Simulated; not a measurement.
```sh
dft run in.yaml --threads 2 --pin off --events-out ev --progress --plain --max-ram 4352MiB
```

```yaml
crystal:
  periodic: [false, false, false]
  atoms:
    - {symbol: O, position_ang: [-1.451368, 1.398095, -0.869406]}
    - {symbol: C, position_ang: [1.136753, -0.009015, -0.683182]}
    - {symbol: C, position_ang: [1.434956, -0.468586, 0.492763]}
    - {symbol: S, position_ang: [-0.043384, -1.383113, 0.103123]}
    - {symbol: H, position_ang: [-1.409334, 2.353374, -0.792568]}
    - {symbol: H, position_ang: [-0.576420, 1.133868, -1.194928]}
    - {symbol: H, position_ang: [2.063224, -0.497250, 1.365423]}
    - {symbol: H, position_ang: [-1.003597, -0.565285, 0.597985]}
basis:
  gaussian: {orbitals: def2-TZVPP}
correlation: {method: ccsd_t}
```

What structure does this define?

It has 8 atoms: 2 carbon, 4 hydrogen, 1 oxygen and 1 sulfur (C₂H₄OS). Judged by distances it falls into 2 fragments: H2O, C2H2S. This geometry has C1 symmetry. Coordination, clear cases only: 1 O bent; 1 S trigonal pyramidal.

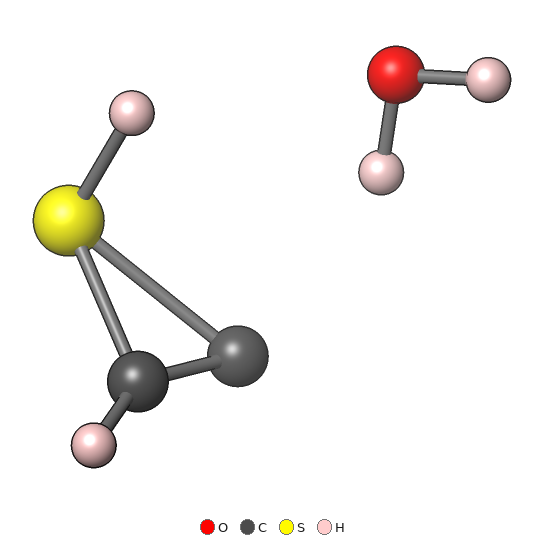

Timing: the CCSD(T)/def2-TZVPP run behind this (8 atoms in its input) needed 64 s (wall time) on 2 threads of Arm Neoverse V2. The host was shared, so the time is rough. The program was a development build.
